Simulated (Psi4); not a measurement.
# C2H3N (SMILES C#CN): BCCD/LANL2DZ (DKH3, Cartesian functions)

What is the energy difference between two shapes of C2H3N at BCCD/LANL2DZ (DKH3, Cartesian functions)? 

The results are computed with Psi4 1.11.

2 further runs of the same task are left out: 1 that didn't finish, 1 set aside as unsound or not needed.

## (1) The system as given

The species is C2H3N (6 atoms), meant as a singlet with charge 0. SMILES: `C#CN`. The shape is that of a PBE0-D4/def2-TZVP optimisation.

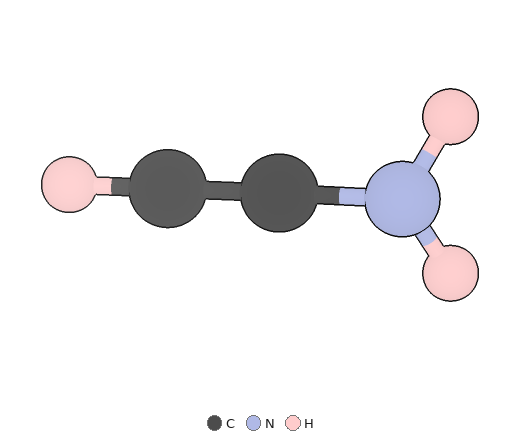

Viewed from a chosen angle; carbon dark grey, nitrogen light blue, hydrogen pink.

## (2) A single-point energy at BCCD/LANL2DZ (DKH3, Cartesian functions)

Contents of c2h3n.json:

```json
{
  "schema_name": "qcschema_input",
  "schema_version": 1,
  "molecule": {
    "schema_name": "qcschema_molecule",
    "schema_version": 2,
    "symbols": ["C", "C", "N", "H", "H", "H"],
    "geometry": [-2.20852292, -0.90272217, -1.33603637, -0.34600885, -0.2891281, -0.19029542, 1.74535105, 0.27835666, 1.13307978, -3.85579718, -1.43694775, -2.35233108, 3.26582469, 0.73793805, 0.07861261, 1.47871069, 1.49137186, 2.57966513],
    "molecular_charge": 0,
    "molecular_multiplicity": 1,
    "fix_com": true,
    "fix_orientation": true
  },
  "driver": "energy",
  "model": {
    "method": "bccd",
    "basis": "LANL2DZ"
  },
  "keywords": {
    "reference": "rhf",
    "scf_type": "pk",
    "freeze_core": true,
    "relativistic": "dkh",
    "dkh_order": 3
  }
}
```

The run is started by

```console
$ psi4 --qcschema c2h3n.json -n 1 --memory 1600MB
```

stdout:

```text
[...]
  Running in c1 symmetry.
[...]
  Nuclear repulsion =   59.683428527631477
[...]
  Multiplicity = 1
[...]
  Nalpha       = 11
  Nbeta        = 11
[...]
    Number of basis functions: 33
[...]
   @RHF iter   1:  -131.80082470789688   -6.61556e-01   9.65539e-03 ADIIS/DIIS
[...]
   @RHF iter  12:  -131.87046965277730   -9.09495e-13   4.61468e-09 DIIS
[...]
    Orbital Energies [Eh]
    ---------------------
    Doubly Occupied:
       1A    -15.599737     2A    -11.288430     3A    -11.234885
       4A     -1.239554     5A     -1.013782     6A     -0.757241
       7A     -0.707621     8A     -0.681506     9A     -0.526782
      10A     -0.395854    11A     -0.344396
[...]
  @RHF Final Energy:  -131.87046965277730
   => Energetics <=
    Nuclear Repulsion Energy =             59.6834285276314773
    One-Electron Energy =                -295.5282207642151207
    Two-Electron Energy =                 103.9743225838063552
    Total Energy =                       -131.8704696527773024
[...]
 Multipole Moments:
 ------------------------------------------------------------------------------------
     Multipole            Electronic (a.u.)      Nuclear  (a.u.)        Total (a.u.)
 ------------------------------------------------------------------------------------
 L = 1.  Multiply by 2.5417464519 to convert [e a0] to [Debye]
 Dipole X            :          2.5605479           -2.2209951            0.3395528
 Dipole Y            :          5.0846671           -4.4102428            0.6744243
 Dipole Z            :          0.9598871           -0.9204856            0.0394014
 Magnitude           :                                                    0.7561063
[...]
      * MP2 total energy                      = -132.143820920905426
[...]
      * CCSD total energy                     = -132.163484550061099
[...]
      * MP2 total energy                      = -132.148710202261071
[...]
      * CCSD total energy                     = -132.163043052047925
[...]
      * MP2 total energy                      = -132.148695031180438
[...]
      * CCSD total energy                     = -132.163044501488031
[...]
```

The result, in JSON:

```text
{
 "driver": "energy",
 "model": {
  "method": "bccd",
  "basis": "LANL2DZ"
 },
 "success": true,
 "return_result": -132.16304450148803,
 "properties": {
  "calcinfo_nbasis": 33,
  "calcinfo_nmo": 33,
  "calcinfo_nalpha": 11,
  "calcinfo_nbeta": 11,
  "calcinfo_natom": 6,
  "nuclear_repulsion_energy": 59.68342852763148,
  "return_energy": -132.16304450148803,
  "scf_one_electron_energy": -295.5282207642151,
  "scf_two_electron_energy": 103.97432258380636,
  "scf_dipole_moment": [0.33955278078262907, 0.674424303148772, 0.0394014476786978],
  "scf_total_energy": -131.8704696527773,
  "scf_iterations": 12,
  "mp2_same_spin_correlation_energy": -0.06593393286779023,
  "mp2_opposite_spin_correlation_energy": -0.2074173352597438,
  "mp2_singles_energy": -5.915755987161881e-27,
  "mp2_doubles_energy": -0.273351268127534,
  "mp2_correlation_energy": -0.273351268127534,
  "mp2_total_energy": -132.14382092090543,
  "ccsd_same_spin_correlation_energy": -0.05203959576003192,
  "ccsd_opposite_spin_correlation_energy": -0.24097530152316887,
  "ccsd_singles_energy": 0.0,
  "ccsd_doubles_energy": -0.2930148972832008,
  "ccsd_correlation_energy": -0.2930148972832006,
  "ccsd_total_energy": -132.1634845500611,
  "ccsd_iterations": 8
 }
}
```

It took 3.6 s on 1 thread of Intel Xeon 6975P-C (Granite Rapids), shared host; peak memory 0.19 GiB.

## (3) The distorted shape at the same level

Contents of calc.dat:

```
memory 1600 mb

molecule {
  C     -1.177590    -0.510719    -0.699401
  C     -0.160303    -0.167249    -0.167449
  N      0.927860     0.077332     0.604839
  H     -2.058974    -0.793100    -1.272085
  H      1.715819     0.381576    -0.017721
  H      0.801828     0.842308     1.170814
  no_reorient
  no_com
}

set {
  basis LANL2DZ
  reference rhf
  scf_type pk
  freeze_core true
  relativistic dkh
  dkh_order 3
}

e_tot = energy('bccd')
```

The run is started by

```console
$ psi4 -n 1 calc.dat calc.out
```

calc.out:

```text
[...]
  Running in c1 symmetry.
[...]
  Nuclear repulsion =   59.652269988469087
[...]
  Multiplicity = 1
[...]
  Nalpha       = 11
  Nbeta        = 11
[...]
    Number of basis functions: 33
[...]
   @RHF iter   1:  -131.78378914379971   -6.43510e-01   9.85676e-03 DIIS/ADIIS
[...]
   @RHF iter  12:  -131.85690859275354   -2.30216e-12   6.66974e-09 DIIS
[...]
    Orbital Energies [Eh]
    ---------------------
    Doubly Occupied:
       1A    -15.605225     2A    -11.287852     3A    -11.242045
       4A     -1.252611     5A     -1.019725     6A     -0.756229
       7A     -0.693860     8A     -0.672885     9A     -0.531705
      10A     -0.398203    11A     -0.355932
[...]
  @RHF Final Energy:  -131.85690859275354
   => Energetics <=
    Nuclear Repulsion Energy =             59.6522699884690866
    One-Electron Energy =                -295.3858145024122450
    Two-Electron Energy =                 103.8766359211896315
    Total Energy =                       -131.8569085927535411
[...]
 Multipole Moments:
 ------------------------------------------------------------------------------------
     Multipole            Electronic (a.u.)      Nuclear  (a.u.)        Total (a.u.)
 ------------------------------------------------------------------------------------
 L = 1.  Multiply by 2.5417464519 to convert [e a0] to [Debye]
 Dipole X            :          2.2690036           -2.0289328            0.2400708
 Dipole Y            :          6.6393802           -5.8500252            0.7893550
 Dipole Z            :          1.8826725           -2.0526564           -0.1699840
 Magnitude           :                                                    0.8423834
[...]
      * MP2 total energy                      = -132.131825567950784
[...]
      * CCSD total energy                     = -132.151930869413604
[...]
      * MP2 total energy                      = -132.136578380702417
[...]
      * CCSD total energy                     = -132.151494138751474
[...]
      * MP2 total energy                      = -132.136563958078654
[...]
      * CCSD total energy                     = -132.151495473897853
[...]
```

Wall time 3 s (1 thread of Intel Xeon 6975P-C (Granite Rapids), shared host); peak memory 0.19 GiB.

## (4) What came out

At BCCD/LANL2DZ (DKH3, Cartesian functions), 3 core orbitals frozen:

| quantity | value |
| --- | --- |
| first shape: total energy | -132.16304 Eh |
| first shape: HOMO energy (Hartree–Fock orbitals) | -9.37 eV |
| first shape: LUMO energy (Hartree–Fock orbitals) | 5.50 eV |
| first shape: HOMO–LUMO gap (Hartree–Fock orbitals) | 14.87 eV |
| first shape: correlation energy (3 core orbitals frozen) | -292.6 mEh |
| distorted shape: total energy | -132.15150 Eh |
| distorted shape: HOMO energy (Hartree–Fock orbitals) | -9.69 eV |
| distorted shape: LUMO energy (Hartree–Fock orbitals) | 5.48 eV |
| distorted shape: HOMO–LUMO gap (Hartree–Fock orbitals) | 15.16 eV |
| distorted shape: correlation energy (3 core orbitals frozen) | -294.6 mEh |
| energy change with the atoms displaced | 0.314 eV |

With the atoms displaced the energy rises by 0.31 eV (30.3 kJ/mol). The first shape isn't relaxed at this level, so the change isn't measured from a minimum.
